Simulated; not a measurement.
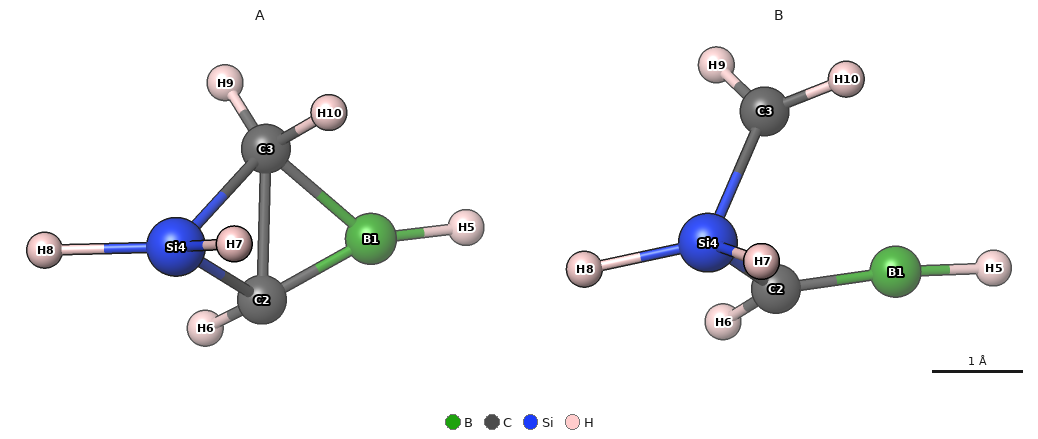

Two geometries of C₂H₆BSi (charge +1), drawn at one scale. One is the start of a relaxation, the other its converged end. A ball-and-stick model, seen at a tilt.

Theory: RKS PBE-D4/def2-SVP. Settings: force threshold 0.03 eV/Å; at most 250 steps.

Q: Which geometry has the lower energy?

A: Structure A is the relaxed one. After 12 accepted moves (14 points after the start) the energy has fallen by 3.461 eV. The largest force component goes from 13 to 0.017 eV/Å. The line search rejected the trial steps at points 6, 13 of the run, counted from 0. The largest moves after the best rigid fit, 0.51 Å, are those of C3 and H5. By element the largest moves are C 0.51 Å, H 0.51 Å, B 0.38 Å, Si 0.25 Å. Near-neighbour distances that change, for instance: B1–C3 2.419 → 1.656 Å, C2–Si4 1.504 → 1.838 Å, C2–C3 2.015 → 1.702 Å, C3–Si4 1.852 → 1.984 Å. New bonds form: B1–C3 (2.42 → 1.66 Å). Among the angles between lasting bonds that change: C2–Si4–C3 73.0° → 52.7°, Si4–C3–H10 112.8° → 94.1°, C2–B1–H5 173.1° → 157.5°. The run took 38 s on 2 threads of Arm Neoverse N1, with other jobs on the host.
